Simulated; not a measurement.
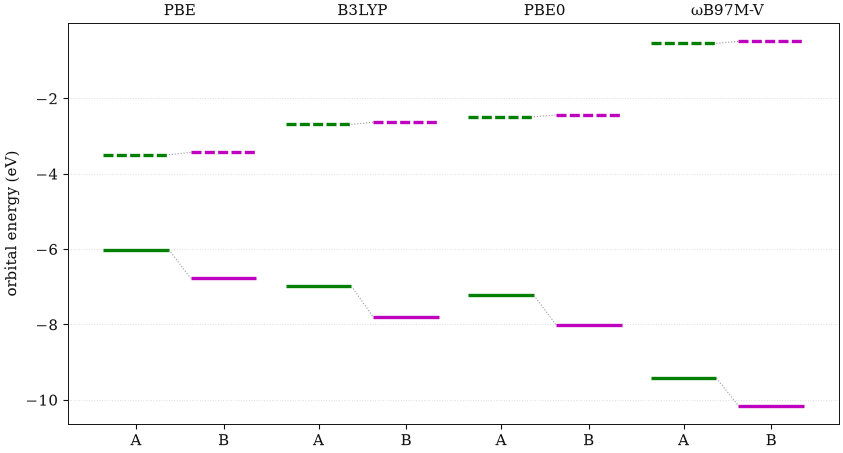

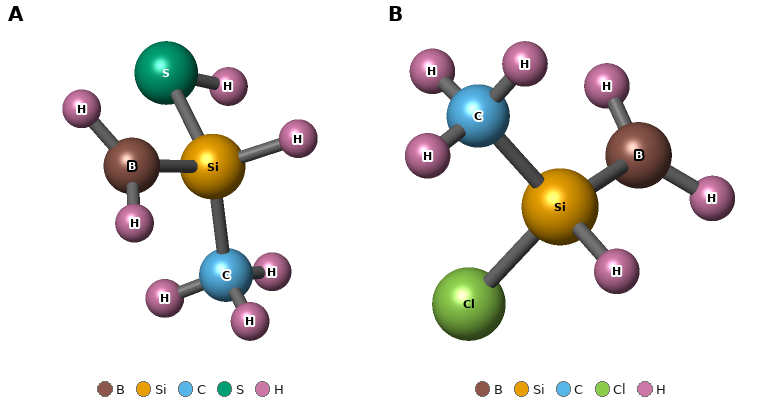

One change: A, CH₇BSSi (SMILES B[Si@@H](C)S), becomes B, CH₆BClSi (SMILES B[Si@@H](C)Cl). SH on Si is replaced by Cl. HOMO (solid) and LUMO (dashed) computed in def2-TZVPP at PBE0-D4/def2-TZVP geometries, both minima by their frequencies, gas phase.

**What does the change do to HOMO and LUMO?**

PBE: the HOMO falls by 0.76 eV, the LUMO rises by 0.06 eV, and the separation goes from 2.52 to 3.34 eV. B3LYP: the HOMO falls by 0.82 eV, the LUMO rises by 0.06 eV, and the separation goes from 4.29 to 5.17 eV. PBE0: the HOMO falls by 0.78 eV, the LUMO rises by 0.04 eV, and the separation goes from 4.74 to 5.56 eV. ωB97M-V: the HOMO falls by 0.73 eV, the LUMO rises by 0.06 eV, and the separation goes from 8.88 to 9.67 eV.

**Do the functionals agree on the effect?**

They agree on the direction for both levels; the HOMO shift lies between −0.82 and −0.73 eV and the LUMO shift between 0.04 and 0.06 eV, while the separations themselves differ by up to 6.4 eV between functionals.
